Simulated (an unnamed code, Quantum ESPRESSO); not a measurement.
# 1T-PbI2, 1 layer: response to a perpendicular field, part 3 of 6

Wanted: polarisability and gap of 1T-PbI2, 1 layer against a perpendicular field.

Quantum ESPRESSO 7.5; plane-wave DFT, vdW-DF-cx, GBRV ultrasoft pseudopotentials made under PBE; geometry and cross-check by the unnamed code with PAW datasets.

So far. Step 3 (Self-consistent run: no field): The run needed 11 iterations to bring the estimated error under 1e-09 Ry; the largest force on any atom, held or free, is 0.16 eV/Å. Step 4 (Potential by pp.x): The vacuum is flat to 0.1 meV/Å, so its level is well defined. Inside the slab the curve depends on the local part of the pseudopotentials; only the vacuum level has a meaning of its own.

## 5. Bands along a path: no field

A bands run reads the converged density and follows the path given under K_POINTS.

f0.bands.in reads:

```
&control
  prefix = 'f0.bands'
  outdir = './out'
  pseudo_dir = './pseudo'
  calculation = 'bands'
  tefield = .true.
  dipfield = .true.
/
&system
  ibrav = 0
  nat = 3
  ntyp = 2
  ecutwfc = 40
  ecutrho = 200
  input_dft = 'vdw-df-cx'
  occupations = 'smearing'
  smearing = 'fd'
  degauss = 0.004
  edir = 3
  emaxpos = 0.97
  eopreg = 0.04
  eamp = 0.0
  nbnd = 20
/
&electrons
  conv_thr = 1e-07
  mixing_beta = 0.4
  electron_maxstep = 120
  mixing_mode = 'local-TF'
/
ATOMIC_SPECIES
  I   126.9045  i_pbe_v1.uspp.F.UPF
  Pb  207.2000  pb_pbe_v1.uspp.F.UPF
CELL_PARAMETERS angstrom
  4.67125148790437 0.00000000000000 -0.00000000000000
  -2.33562574395218 4.04542245599104 -0.00000000000000
  -0.00000000000000 -0.00000000000000 18.78885438200000
ATOMIC_POSITIONS crystal
  I   0.666666666667 0.333333333333 0.400933274493
  Pb  -0.000000000000 -0.000000000000 0.499999915639
  I   0.333333333333 0.666666666667 0.599066809869
K_POINTS crystal_b
4
  0.0000000000 0.0000000000 0.0000000000 14
  0.5000000000 0.0000000000 0.0000000000 14
  0.3333333333 0.3333333333 0.0000000000 14
  0.0000000000 0.0000000000 0.0000000000 1
```

Run with:

```sh
$ cp -r out/f0.save out/f0.bands.save
$ cp out/f0.xml out/f0.bands.xml
$ OMP_NUM_THREADS=1 mpirun -n 4 pw.x -nk 4 -in f0.bands.in > f0.bands.out
```

Log:

```text
[banner, memory and clock lines left out]
Program PWSCF v.7.5 starts

          URL

     Presently no symmetry can be used with electric field

     IMPORTANT: XC functional enforced from input :
     Exchange-correlation= VDW-DF-CX
                           (   1   4  27   0   1   0   0)
     Any further DFT definition will be discarded
     Please, verify this is what you really want

     Atomic positions and unit cell read from directory:
     ./out/f0.bands.save/

     G-vector sticks info

     bravais-lattice index     =            0
     lattice parameter (alat)  =       8.8274  a.u.
     unit-cell volume          =    2396.0398 (a.u.)^3
     number of atoms/cell      =            3
     number of atomic types    =            2
     number of electrons       =        28.00
     number of Kohn-Sham states=           20
     kinetic-energy cutoff     =      40.0000  Ry
     charge density cutoff     =     200.0000  Ry
     Exchange-correlation= VDW-DF-CX
                           (   1   4  27   0   1   0   0)

     celldm(1)=   8.827386  celldm(2)=   0.000000  celldm(3)=   0.000000
     celldm(4)=   0.000000  celldm(5)=   0.000000  celldm(6)=   0.000000

     crystal axes: (cart. coord. in units of alat)
               a(1) = (   1.000000   0.000000  -0.000000 )
               a(2) = (  -0.500000   0.866025  -0.000000 )
               a(3) = (  -0.000000  -0.000000   4.022231 )

     reciprocal axes: (cart. coord. in units 2 pi/alat)
               b(1) = (  1.000000  0.577350  0.000000 )
               b(2) = (  0.000000  1.154701  0.000000 )
               b(3) = (  0.000000  0.000000  0.248618 )

     PseudoPot. # 1 for I  read from file:
     ./pseudo/i_pbe_v1.uspp.F.UPF
     Pseudo is Ultrasoft + core correction, Zval =  7.0
     Generated by new atomic code, or converted to UPF format
     Using radial grid of  893 points,  6 beta functions with:
                l(1) =   0
                l(2) =   0
                l(3) =   1
                l(4) =   1
                l(5) =   2
                l(6) =   2
     Q(r) pseudized with  8 coefficients,  rinner =    1.500   1.500   1.500
                                                       1.500   1.500

     PseudoPot. # 2 for Pb read from file:
     ./pseudo/pb_pbe_v1.uspp.F.UPF
     Pseudo is Ultrasoft + core correction, Zval = 14.0
     Generated by new atomic code, or converted to UPF format
     Using radial grid of  899 points,  6 beta functions with:
                l(1) =   0
                l(2) =   0
                l(3) =   1
                l(4) =   1
                l(5) =   2
                l(6) =   2
     Q(r) pseudized with  6 coefficients,  rinner =    1.000   1.000   1.000
                                                       1.000   1.000

     atomic species   valence    mass     pseudopotential
     I                 7.00   126.90450     I ( 1.00)
     Pb               14.00   207.20000     Pb( 1.00)

     No symmetry found

   Cartesian axes

     site n.     atom                  positions (alat units)
         1        I      tau(   1) = (   0.5000000   0.2886751   1.6126464  )
         2        Pb     tau(   2) = (   0.0000000  -0.0000000   2.0111154  )
         3        I      tau(   3) = (  -0.0000000   0.5773503   2.4095853  )

     number of k points=    43  Fermi-Dirac smearing, width (Ry)=  0.0040
                       cart. coord. in units 2pi/alat
        k(    1) = (   0.0000000   0.0000000   0.0000000), wk =   0.0465116
        k(    2) = (   0.0357143   0.0206197   0.0000000), wk =   0.0465116
        k(    3) = (   0.0714286   0.0412393   0.0000000), wk =   0.0465116
        k(    4) = (   0.1071429   0.0618590   0.0000000), wk =   0.0465116
        k(    5) = (   0.1428571   0.0824786   0.0000000), wk =   0.0465116
        k(    6) = (   0.1785714   0.1030983   0.0000000), wk =   0.0465116
        k(    7) = (   0.2142857   0.1237179   0.0000000), wk =   0.0465116
        k(    8) = (   0.2500000   0.1443376   0.0000000), wk =   0.0465116
        k(    9) = (   0.2857143   0.1649572   0.0000000), wk =   0.0465116
        k(   10) = (   0.3214286   0.1855769   0.0000000), wk =   0.0465116
        k(   11) = (   0.3571429   0.2061965   0.0000000), wk =   0.0465116
        k(   12) = (   0.3928571   0.2268162   0.0000000), wk =   0.0465116
        k(   13) = (   0.4285714   0.2474358   0.0000000), wk =   0.0465116
        k(   14) = (   0.4642857   0.2680555   0.0000000), wk =   0.0465116
        k(   15) = (   0.5000000   0.2886751   0.0000000), wk =   0.0465116
        k(   16) = (   0.4880952   0.3092948   0.0000000), wk =   0.0465116
        k(   17) = (   0.4761905   0.3299144   0.0000000), wk =   0.0465116
        k(   18) = (   0.4642857   0.3505341   0.0000000), wk =   0.0465116
        k(   19) = (   0.4523810   0.3711537   0.0000000), wk =   0.0465116
        k(   20) = (   0.4404762   0.3917734   0.0000000), wk =   0.0465116
        k(   21) = (   0.4285714   0.4123930   0.0000000), wk =   0.0465116
        k(   22) = (   0.4166667   0.4330127   0.0000000), wk =   0.0465116
        k(   23) = (   0.4047619   0.4536324   0.0000000), wk =   0.0465116
        k(   24) = (   0.3928571   0.4742520   0.0000000), wk =   0.0465116
        k(   25) = (   0.3809524   0.4948717   0.0000000), wk =   0.0465116
        k(   26) = (   0.3690476   0.5154913   0.0000000), wk =   0.0465116
        k(   27) = (   0.3571429   0.5361110   0.0000000), wk =   0.0465116
        k(   28) = (   0.3452381   0.5567306   0.0000000), wk =   0.0465116
        k(   29) = (   0.3333333   0.5773503   0.0000000), wk =   0.0465116
        k(   30) = (   0.3095238   0.5361110   0.0000000), wk =   0.0465116
        k(   31) = (   0.2857143   0.4948717   0.0000000), wk =   0.0465116
        k(   32) = (   0.2619048   0.4536324   0.0000000), wk =   0.0465116
        k(   33) = (   0.2380952   0.4123930   0.0000000), wk =   0.0465116
        k(   34) = (   0.2142857   0.3711537   0.0000000), wk =   0.0465116
        k(   35) = (   0.1904762   0.3299144   0.0000000), wk =   0.0465116
        k(   36) = (   0.1666667   0.2886751   0.0000000), wk =   0.0465116
        k(   37) = (   0.1428571   0.2474358   0.0000000), wk =   0.0465116
        k(   38) = (   0.1190476   0.2061965   0.0000000), wk =   0.0465116
        k(   39) = (   0.0952381   0.1649572   0.0000000), wk =   0.0465116
        k(   40) = (   0.0714286   0.1237179   0.0000000), wk =   0.0465116
        k(   41) = (   0.0476190   0.0824786   0.0000000), wk =   0.0465116
        k(   42) = (   0.0238095   0.0412393   0.0000000), wk =   0.0465116
        k(   43) = (   0.0000000   0.0000000   0.0000000), wk =   0.0465116

[...]
-5.5258  -4.5424  -4.5259  -3.6972  -3.5720  -3.4800   0.2669   1.0452
     1.2907   2.9439   3.5681   3.8757

          k = 0.4643 0.2681 0.0000 ( 10242 PWs)   bands (ev):

   -18.9552 -18.9229 -18.9216 -18.9104 -18.9041 -14.1343 -14.0015 -10.1315
    -5.5697  -4.5495  -4.5478  -3.7056  -3.5789  -3.5068   0.2761   1.0580
     1.3009   2.9126   3.8439   4.1039

          k = 0.5000 0.2887 0.0000 ( 10240 PWs)   bands (ev):

   -18.9556 -18.9229 -18.9216 -18.9103 -18.9039 -14.1233 -14.0032 -10.1401
    -5.5844  -4.5552  -4.5514  -3.7099  -3.5813  -3.5147   0.2790   1.0622
     1.3040   2.9015   4.1226   4.1354

          k = 0.4881 0.3093 0.0000 ( 10240 PWs)   bands (ev):

   -18.9555 -18.9230 -18.9216 -18.9103 -18.9039 -14.1225 -14.0029 -10.1407
    -5.5819  -4.5679  -4.5530  -3.7095  -3.5874  -3.5036   0.2909   1.0579
     1.3043   2.9102   4.1256   4.1384

          k = 0.4762 0.3299 0.0000 ( 10224 PWs)   bands (ev):

   -18.9552 -18.9234 -18.9214 -18.9103 -18.9041 -14.1202 -14.0022 -10.1427
    -5.5744  -4.6036  -4.5583  -3.7083  -3.6050  -3.4725   0.3258   1.0456
     1.3054   2.9362   4.1346   4.1473

          k = 0.4643 0.3505 0.0000 ( 10220 PWs)   bands (ev):

   -18.9546 -18.9239 -18.9211 -18.9104 -18.9044 -14.1163 -14.0012 -10.1459
    -5.5620  -4.6569  -4.5677  -3.7066  -3.6319  -3.4272   0.3813   1.0270
     1.3071   2.9795   4.1495   4.1619

          k = 0.4524 0.3712 0.0000 ( 10230 PWs)   bands (ev):

   -18.9539 -18.9247 -18.9206 -18.9105 -18.9048 -14.1109 -13.9998 -10.1503
    -5.5448  -4.7214  -4.5821  -3.7045  -3.6649  -3.3742   0.4535   1.0044
     1.3098   3.0401   4.1699   4.1819

          k = 0.4405 0.3918 0.0000 ( 10229 PWs)   bands (ev):

   -18.9530 -18.9257 -18.9201 -18.9106 -18.9053 -14.1042 -13.9983 -10.1558
    -5.5229  -4.7914  -4.6028  -3.7023  -3.7000  -3.3195   0.5377   0.9804
     1.3136   3.1178   4.1954   4.2067

          k = 0.4286 0.4124 0.0000 ( 10243 PWs)   bands (ev):

   -18.9519 -18.9269 -18.9195 -18.9107 -18.9059 -14.0964 -13.9969 -10.1621
    -5.4965  -4.8626  -4.6306  -3.7335  -3.7003  -3.2676   0.6281   0.9578
     1.3191   3.2125   4.2254   4.2355

          k = 0.4167 0.4330 0.0000 ( 10245 PWs)   bands (ev):

   -18.9506 -18.9283 -18.9187 -18.9108 -18.9066 -14.0875 -13.9956 -10.1690
    -5.4658  -4.9317  -4.6660  -3.7618  -3.6990  -3.2217   0.7183   0.9388
     1.3271   3.3236   4.2594   4.2670

          k = 0.4048 0.4536 0.0000 ( 10237 PWs)   bands (ev):

   -18.9493 -18.9298 -18.9179 -18.9110 -18.9072 -14.0779 -13.9949 -10.1763
    -5.4313  -4.9961  -4.7087  -3.7828  -3.6989  -3.1837   0.8015   0.9251
     1.3385   3.4498   4.2964   4.2997

          k = 0.3929 0.4743 0.0000 ( 10243 PWs)   bands (ev):

   -18.9478 -18.9314 -18.9170 -18.9112 -18.9080 -14.0676 -13.9949 -10.1837
    -5.3934  -5.0542  -4.7572  -3.7953  -3.7004  -3.1544   0.8715   0.9175
     1.3545   3.5888   4.3316   4.3355

          k = 0.3810 0.4949 0.0000 ( 10245 PWs)   bands (ev):

   -18.9463 -18.9331 -18.9160 -18.9114 -18.9087 -14.0570 -13.9960 -10.1907
    -5.3530  -5.1046  -4.8090  -3.7994  -3.7043  -3.1335   0.9163   0.9235
     1.3748   3.7359   4.3610   4.3754

          k = 0.3690 0.5155 0.0000 ( 10267 PWs)   bands (ev):

   -18.9447 -18.9348 -18.9151 -18.9116 -18.9094 -14.0463 -13.9983 -10.1969
    -5.3114  -5.1467  -4.8606  -3.7960  -3.7111  -3.1201   0.9211   0.9559
     1.3972   3.8818   4.3883   4.4142

          k = 0.3571 0.5361 0.0000 ( 10271 PWs)   bands (ev):

   -18.9431 -18.9366 -18.9141 -18.9118 -18.9102 -14.0358 -14.0023 -10.2019
    -5.2713  -5.1797  -4.9073  -3.7862  -3.7214  -3.1127   0.9308   0.9704
     1.4176   4.0082   4.4187   4.4487

          k = 0.3452 0.5567 0.0000 ( 10297 PWs)   bands (ev):

   -18.9415 -18.9383 -18.9132 -18.9120 -18.9109 -14.0256 -14.0082 -10.2053
    -5.2376  -5.2035  -4.9421  -3.7715  -3.7354  -3.1096   0.9441   0.9704
     1.4318   4.0890   4.4576   4.4740

          k = 0.3333 0.5774 0.0000 ( 10281 PWs)   bands (ev):

   -18.9399 -18.9399 -18.9128 -18.9116 -18.9116 -14.0162 -14.0160 -10.2065
    -5.2181  -5.2181  -4.9557  -3.7532  -3.7532  -3.1088   0.9593   0.9593
     1.4368   4.1130   4.4827   4.4828

          k = 0.3095 0.5361 0.0000 ( 10277 PWs)   bands (ev):

   -18.9428 -18.9369 -18.9133 -18.9129 -18.9099 -14.0392 -14.0000 -10.2008
    -5.2309  -5.2207  -4.9042  -3.7982  -3.7109  -3.1093   0.9149   0.9885
     1.4172   4.0531   4.3822   4.3922

          k = 0.2857 0.4949 0.0000 ( 10267 PWs)   bands (ev):

   -18.9449 -18.9340 -18.9141 -18.9140 -18.9084 -14.0725 -13.9892 -10.1821
    -5.2627  -5.1917  -4.7927  -3.8481  -3.6681  -3.1068   0.8537   1.0049
     1.3656   3.9067   4.1551   4.2025

          k = 0.2619 0.4536 0.0000 ( 10265 PWs)   bands (ev):

   -18.9462 -18.9315 -18.9151 -18.9147 -18.9074 -14.1160 -13.9848 -10.1489
    -5.2705  -5.1373  -4.6609  -3.8901  -3.6317  -3.0998   0.7851   0.9972
     1.2967   3.6822   3.8893   4.0857

          k = 0.2381 0.4124 0.0000 ( 10283 PWs)   bands (ev):

   -18.9464 -18.9293 -18.9159 -18.9155 -18.9069 -14.1687 -13.9874 -10.1015
    -5.2404  -5.0655  -4.5228  -3.9107  -3.6066  -3.0891   0.7125   0.9579
     1.2242   3.4271   3.6322   4.0174

          k = 0.2143 0.3712 0.0000 ( 10257 PWs)   bands (ev):

   -18.9457 -18.9275 -18.9164 -18.9163 -18.9072 -14.2285 -13.9969 -10.0419
    -5.1683  -4.9830  -4.3855  -3.9005  -3.5951  -3.0762   0.6345   0.8857
     1.1566   3.1760   3.3888   3.8601

          k = 0.1905 0.3299 0.0000 ( 10217 PWs)   bands (ev):

   -18.9439 -18.9260 -18.9171 -18.9168 -18.9080 -14.2926 -14.0126  -9.9736
    -5.0541  -4.8935  -4.2543  -3.8575  -3.5973  -3.0616   0.5472   0.7853
     1.0944   2.9405   3.1601   3.7562

          k = 0.1667 0.2887 0.0000 ( 10225 PWs)   bands (ev):

   -18.9415 -18.9250 -18.9178 -18.9169 -18.9093 -14.3580 -14.0331  -9.9010
    -4.9003  -4.7951  -4.1340  -3.7893  -3.6103  -3.0461   0.4479   0.6676
     1.0268   2.7249   2.9506   3.7164

          k = 0.1429 0.2474 0.0000 ( 10197 PWs)   bands (ev):

   -18.9384 -18.9243 -18.9186 -18.9169 -18.9109 -14.4215 -14.0566  -9.8289
    -4.7122  -4.6823  -4.0296  -3.7105  -3.6291  -3.0319   0.3348   0.5478
     0.9381   2.5313   2.7685   3.6593

          k = 0.1190 0.2062 0.0000 ( 10211 PWs)   bands (ev):

   -18.9352 -18.9240 -18.9194 -18.9167 -18.9125 -14.4803 -14.0812  -9.7616
    -4.5492  -4.4981  -3.9466  -3.6456  -3.6369  -3.0257   0.2038   0.4442
     0.8204   2.3609   2.6205   3.4971

          k = 0.0952 0.1650 0.0000 ( 10191 PWs)   bands (ev):

   -18.9320 -18.9240 -18.9202 -18.9164 -18.9138 -14.5318 -14.1046  -9.7027
    -4.3928  -4.2710  -3.8915  -3.6494  -3.5787  -3.0406   0.0484   0.3745
     0.6867   2.2145   2.5079   3.3350

          k = 0.0714 0.1237 0.0000 ( 10211 PWs)   bands (ev):

   -18.9292 -18.9243 -18.9212 -18.9161 -18.9146 -14.5740 -14.1252  -9.6550
    -4.2149  -4.0511  -3.8670  -3.6312  -3.5387  -3.0921  -0.1317   0.3489
     0.5650   2.0927   2.4261   3.1812

          k = 0.0476 0.0825 0.0000 ( 10215 PWs)   bands (ev):

   -18.9270 -18.9247 -18.9220 -18.9158 -18.9151 -14.6052 -14.1411  -9.6201
    -4.0232  -3.8712  -3.8630  -3.5903  -3.5146  -3.1872  -0.3142   0.3623
     0.4755   1.9977   2.3701   3.0480

          k = 0.0238 0.0412 0.0000 ( 10191 PWs)   bands (ev):

   -18.9257 -18.9251 -18.9225 -18.9155 -18.9153 -14.6244 -14.1512  -9.5989
    -3.8666  -3.8382  -3.7663  -3.5349  -3.5041  -3.3116  -0.4549   0.3914
     0.4231   1.9345   2.3372   2.9541

          k = 0.0000 0.0000 0.0000 ( 10145 PWs)   bands (ev):

   -18.9252 -18.9252 -18.9226 -18.9154 -18.9154 -14.6309 -14.1546  -9.5918
    -3.8684  -3.7365  -3.7365  -3.5058  -3.5058  -3.3884  -0.5084   0.4061
     0.4061   1.9118   2.3263   2.9198

     XML data file, pseudopotentials, collected wavefunctions

Note: The following floating-point exceptions are signalling: IEEE_UNDERFLOW_FLAG
Note: The following floating-point exceptions are signalling: IEEE_UNDERFLOW_FLAG
Note: The following floating-point exceptions are signalling: IEEE_UNDERFLOW_FLAG
Note: The following floating-point exceptions are signalling: IEEE_UNDERFLOW_FLAG
[key lines of the parts left out:]
Dipole field         -0.0000 Ry au,
```

This step gave:

```
valence top, on the run's zero       : -3.026 eV
conduction bottom, on the run's zero : -0.5084 eV
gap by band count                    : 2.517 eV
```

Band numbers count within the set of bands kept for display. Electronic bands along the path, in eV, zero at the highest filled level of the SCF mesh; v1 is the highest filled band, c1 the lowest empty one:

```tsv
point	v4	v3	v2	v1	c1	c2	c3	c4
Γ	-0.69	-0.46	-0.46	-0.34	2.54	3.45	3.45	4.96
M	-1.51	-0.66	-0.54	-0.47	3.33	4.11	4.35	5.95
K	-1.91	-0.71	-0.71	-0.06	4.01	4.01	4.48	7.16
Γ	-0.69	-0.46	-0.46	-0.34	2.54	3.45	3.45	4.96
```

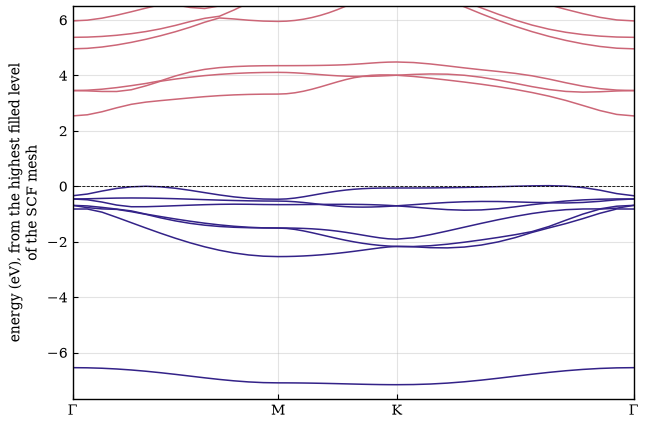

Electronic bands along the path; lines of filled and empty bands in two colours.

Along this path the valence top lies between K and Γ and the conduction bottom at Γ.

## 6. SCF with pw.x: field 0.1 V/Å

eamp is the field in Hartree atomic units (1 a.u. = 51.42 V/Å). With dipfield on, it is the field in the vacuum beside an isolated sheet. The run starts from the density of the one before.

f1.in reads:

```
&control
  prefix = 'f1'
  outdir = './out'
  pseudo_dir = './pseudo'
  calculation = 'scf'
  tprnfor = .true.
  tefield = .true.
  dipfield = .true.
/
&system
  ibrav = 0
  nat = 3
  ntyp = 2
  ecutwfc = 40
  ecutrho = 200
  input_dft = 'vdw-df-cx'
  occupations = 'smearing'
  smearing = 'fd'
  degauss = 0.004
  edir = 3
  emaxpos = 0.97
  eopreg = 0.04
  eamp = 0.00194469
/
&electrons
  conv_thr = 1e-09
  mixing_beta = 0.4
  electron_maxstep = 120
  mixing_mode = 'plain'
  startingpot = 'file'
/
ATOMIC_SPECIES
  I   126.9045  i_pbe_v1.uspp.F.UPF
  Pb  207.2000  pb_pbe_v1.uspp.F.UPF
CELL_PARAMETERS angstrom
  4.67125148790437 0.00000000000000 -0.00000000000000
  -2.33562574395218 4.04542245599104 -0.00000000000000
  -0.00000000000000 -0.00000000000000 18.78885438200000
ATOMIC_POSITIONS crystal
  I   0.666666666667 0.333333333333 0.400933274493
  Pb  -0.000000000000 -0.000000000000 0.499999915639
  I   0.333333333333 0.666666666667 0.599066809869
K_POINTS automatic
  6 6 1 0 0 0
```

Run with:

```sh
$ cp -r out/f0.save out/f1.save
$ OMP_NUM_THREADS=1 mpirun -n 4 pw.x -nk 2 -in f1.in > f1.out
```

Log:

```text
[banner, memory and clock lines left out]
Program PWSCF v.7.5 starts
[...]
number of electrons       =        28.00
     number of Kohn-Sham states=           18
     kinetic-energy cutoff     =      40.0000  Ry
     charge density cutoff     =     200.0000  Ry
[...]
number of k points=    20  Fermi-Dirac smearing, width (Ry)=  0.0040
[...]
Dense  grid:   114519 G-vectors     FFT dimensions: (  40,  40, 160)
[...]
The initial density is read from file :
[...]
negative rho (up, down):  1.818E-02 0.000E+00
[...]
Starting wfcs are   17 randomized atomic wfcs +    1 random wfcs
[...]
negative rho (up, down):  1.812E-02 0.000E+00
[...]
estimated scf accuracy    <       0.00852104 Ry
[...]
negative rho (up, down):  1.810E-02 0.000E+00
[...]
estimated scf accuracy    <       0.03208175 Ry
[...]
negative rho (up, down):  1.808E-02 0.000E+00
[...]
estimated scf accuracy    <       0.00001047 Ry
[...]
negative rho (up, down):  1.811E-02 0.000E+00
[...]
estimated scf accuracy    <       0.00000233 Ry
[...]
negative rho (up, down):  1.815E-02 0.000E+00
[...]
estimated scf accuracy    <       0.00000057 Ry
[...]
negative rho (up, down):  1.817E-02 0.000E+00
[...]
estimated scf accuracy    <       0.00000008 Ry
[...]
negative rho (up, down):  1.817E-02 0.000E+00
[...]
estimated scf accuracy    <          3.0E-09 Ry
[...]
negative rho (up, down):  1.817E-02 0.000E+00
[...]
Computed dipole along edir(3) :
        Dipole                0.1103 Ry au,          0.2802 Debye
        Dipole field          0.0006 Ry au,
        E field amplitude [Ha a.u.]:  1.9447E-03
        Potential amp.        0.0932 Ry
        Total length         34.0856 bohr
[...]
the Fermi energy is    -1.7674 ev
!    total energy              =    -294.54524381 Ry
     estimated scf accuracy    <          2.0E-10 Ry
     smearing contrib. (-TS)   =      -0.00000000 Ry
     internal energy E=F+TS    =    -294.54524381 Ry
[...]
one-electron contribution =    -521.63415839 Ry
     hartree contribution      =     268.31514256 Ry
     xc contribution           =    -159.02129562 Ry
     ewald contribution        =     117.79543270 Ry
     electric field correction =      -0.00036506 Ry
     convergence has been achieved in   8 iterations
     negative rho (up, down):  1.817E-02 0.000E+00
[...]
Total force =     0.008879     Total SCF correction =     0.000058
[...]
```

Numbers from this step:

```
free energy                          : -4007.4922 eV
Fermi energy                         : -1.767 eV
dipole along the normal              : 0.05834 e·Å
valence top, on the run's zero       : -3.033 eV
conduction bottom, on the run's zero : -0.4958 eV
gap by band count                    : 2.537 eV
```

The dipole goes from -0.0000 to 0.0583 e Å, 0.5836 e Å per V/Å.

## 7. Electrostatic potential

f1.pot.in reads:

```
&inputpp
  prefix = 'f1'
  outdir = './out'
  filplot = 'f1.pot.dat'
  plot_num = 11
/
```

Run with:

```sh
$ OMP_NUM_THREADS=1 mpirun -n 4 pp.x -in f1.pot.in > f1.pot.out
```

Numbers from this step:

```
slope of the potential above                                          : 0.1001 eV/Å
upper vacuum line continued to the top atoms, over the valence top    : 6.507 eV
slope of the potential below                                          : 0.09993 eV/Å
lower vacuum line continued to the bottom atoms, over the valence top : 6.694 eV
```

The slope in the vacuum is 0.100 eV/Å for an applied 0.10 V/Å, as it should be.

[end of part 3 of 6]

[Logs are printed without paths, hosts, clocks, repeated set-up lines and the standing remarks that a program may print on its own settings, such as how far it seeks lower states.]

[Hosts, paths, dates, database ids (printed as entryN), source tags and the programs' standing remarks are cut or masked in the printed files.]

[Maps of the electrostatic potential energy from the unnamed code leave out the sawtooth potential of an applied field or a dipole correction, so their vacuum need not be flat; planar profiles and work functions include it.]
